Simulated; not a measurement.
# Plane spacings at the Pd(100) surface

A slab of four planes of Pd, cut to show its Pd(100) face. The atoms were relaxed with PBEsol. Deeper planes are drawn paler.

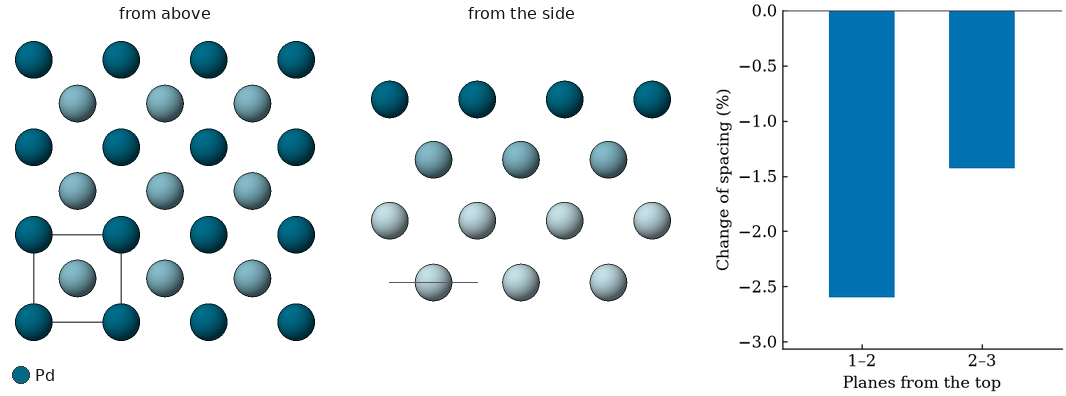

Before relaxing, all planes stood 1.945 Å apart, as in the crystal. The two lowest planes were held in place. The outermost spacing shrinks to 1.894 Å, by 2.6 %, and the one below it shrinks by 1.4 %. A surface atom has eight nearest neighbours, an atom inside the crystal twelve. On many metal surfaces this lack draws the outermost plane inward. The slab is thin and keeps the crystal's measured lattice constant in the plane, not the one that PBEsol would give, so the percentages describe this slab better than a thick crystal.

Run time: 15 s on 4 threads of Arm Neoverse V1, shared host (relaxation of atoms, PBEsol, Pd, 4 atoms, k-mesh 11×11×1, cutoff 420 eV).
